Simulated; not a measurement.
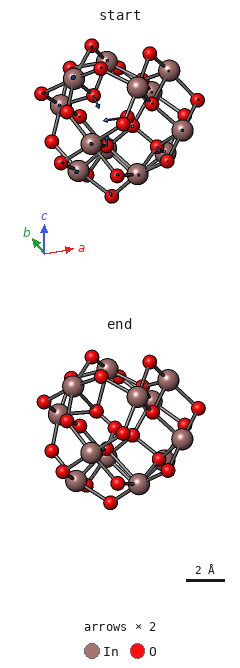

The structure of a defect cell of composition In31O49 (cell charge +3) before (top) and after (bottom) a relaxation, at one scale. The blue arrows give the displacements, 2 times their true length.

Style: ball-and-stick. Shown: the atoms within 5.0 Å of the atom that moves most (axes of the cell of the calculation (origin shifted)), from a free direction.

Method: DFT, PBEsol, PAW, plane waves. (plane-wave cutoff 420 eV; k-point mesh 1 × 1 × 1; mesh shifted by (0.25, 0.25, 0.25); no spin polarisation; atoms relaxed in a fixed cell; force threshold 0.03 eV/Å; at most 80 steps)

Q: Describe what moved and what it gained.

A: The atom that moves furthest is an O atom (0.69 Å along −a). By element the largest moves are O 0.69 Å, In 0.22 Å. The cell stays as it was. Some distances before and after: O–O 2.140 → 1.332 Å, In–O 2.182 → 2.618 Å, In–O 2.234 → 2.589 Å, In–O 2.168 → 2.521 Å. New bonds form, among them: O–O (2.13 → 1.34 Å), O–O (2.14 → 1.33 Å). Bond angles that change, for instance: In–O–In 99.9° → 88.5°, In–O–In 99.4° → 89.9°, In–O–In 100.2° → 92.9°. Over 11 geometry steps the energy falls by 3.866 eV per cell of the calculation. Largest force component: 1.2 eV/Å at the start, 0.023 eV/Å at the end.

Limits of the set-up: the cell is charged, on a uniform background, and energies carry no finite-size correction.

Cost: the PBEsol relaxation behind this (80 atoms in its input) took 20 s of wall time on one NVIDIA GB300 GPU, with 8 threads of Arm Neoverse V2. Launch command: `dft run in.yaml --threads 8 --pin off --max-ram 118750MiB --runs-dir r --events-out ev --progress --plain --backend cuda --devices 0,`. The host was shared with other jobs. The program was a development build.
